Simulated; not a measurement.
## Electronic structure of Si₈F (slab) in real space

Input

```
crystal:
  lattice:
    - [7.6950509528, 0.0, 0.0]
    - [-3.8475254764, 6.6641096085, 0.0]
    - [0.0, 0.0, 15.9707979125]
  atoms:
    - { symbol: Si, position: [0.1666666667, 0.3333333333, 0.2799357889] }
    - { symbol: Si, position: [0.1666666667, 0.8333333333, 0.2799357889] }
    - { symbol: Si, position: [0.6666666667, 0.3333333333, 0.2799357889] }
    - { symbol: Si, position: [0.6666666667, 0.8333333333, 0.2799357889] }
    - { symbol: Si, position: [0.3333333333, 0.1666666667, 0.2504571169] }
    - { symbol: Si, position: [0.3333333333, 0.6666666667, 0.2504571169] }
    - { symbol: Si, position: [0.8333333333, 0.1666666667, 0.2504571169] }
    - { symbol: Si, position: [0.8333333333, 0.6666666667, 0.2504571169] }
    - { symbol: F, position: [0.25, 0.5, 0.3773269437], spin: 1.0 }
basis:
  ecutwfc: 420
kpoints:
  mp_grid: { grid: [6, 6, 1] }
hamiltonian:
  xc: pbe
  pseudopotentials: { kind: paw, paw: { folder: soft_1 } }
  dispersion: d3bj
scf:
  occupations: { method: gaussian, width: 0.1 }
output:
  forces: true
  eigenvalues: true
  populations: true
  write_density: true
  write_potential: true
  elf: true
  volumetric_format: npy
magnetization:
  spin_polarized: true
relax:
  adjacent_minimum: "off"
  f_tol: 0.025
  max_steps: 16
  constraints: [{ sites: [0, 1, 2, 3, 4, 5, 6, 7] }, { sites: [8], fix: xy }]
efield:
  axis: 3
  dipole_correction: true
  ramp_width: 0.04
```

Run with:

```sh
dft run input.yaml --threads 1 --pin off --max-ram 3072MiB --backend cpu --events-out ev --progress --plain --runs-dir out
```

The fields are those of the run's last geometry, not of the input's.

A point of a scan over the structure, not its minimum; not relaxed (largest force 1.0 eV/Å); PAW files of the earlier set (soft_1); the program warned that a starting moment wasn't kept; spin-polarised, but the moments vanished.

All numbers below come from DFT PBE+D3(BJ), scalar-relativistic, plane waves, PAW.

Core electrons are frozen (PAW), and the valence fields are smoothed inside the atomic spheres.

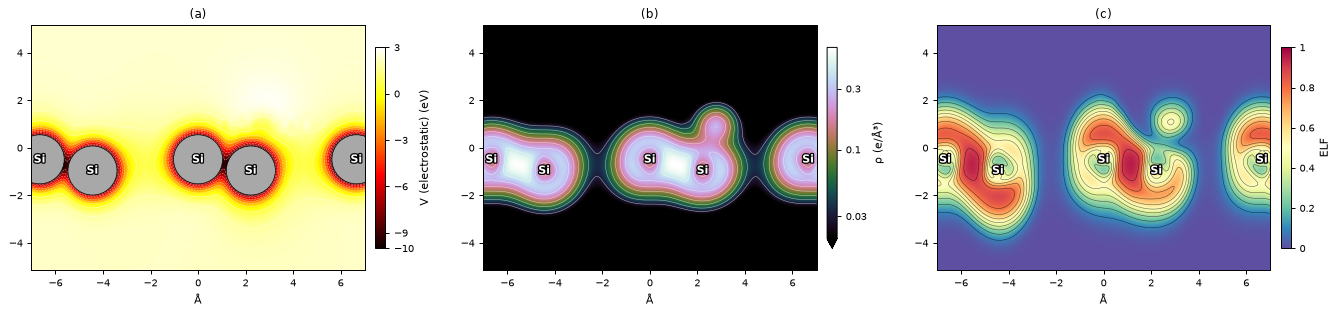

Figure 1. (a) electrostatic potential energy of an electron; (b) valence pseudo-density; (c) electron localisation function on the (110) plane of the calculation cell, a cut from vacuum to vacuum. Grey discs cover the atomic cores in the potential map.

Question: What does the map show?

Answer:
- The plane passes through Si nuclei.
- Si–Si (2.27 Å): ρ at the midpoint is about 0.63 e/Å³; the ELF peaks at about 0.95 between the atoms.
- The density dies away to nearly zero in the vacuum.

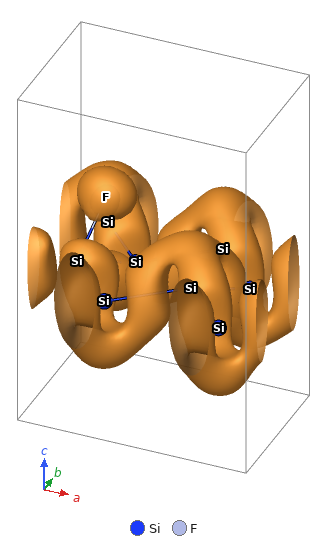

Figure 2. Isosurface of the electron localisation function at 0.75 (orange), seen slightly off an axis. Core shells and regions of very low density are left out. Sticks mark near contacts.

Question: Where are the electrons localised?

Answer: The surface consists of one region between bonded Si–Si atoms, one region wrapped around F (its valence shell) and sheets that run through the cell in two directions, counted in one cell of 9 atoms. Counts are for one cell; the picture repeats the cell along the surface. Profiles from the grid: Si–F (1.82 Å): the ELF peaks at about 0.75 between the atoms.

Question: Does the calculation make it a metal, or give it a gap?

Answer: It is metallic or semimetallic at this level of theory: no gap opens.

Timing: a run of the PBE+D3(BJ) relaxation behind this (9 atoms in its input) took 3.3 min on one thread of Intel Xeon 6975P-C (Granite Rapids), with a peak memory of 1.1 GiB. The host was shared with other jobs. The program was a development build.
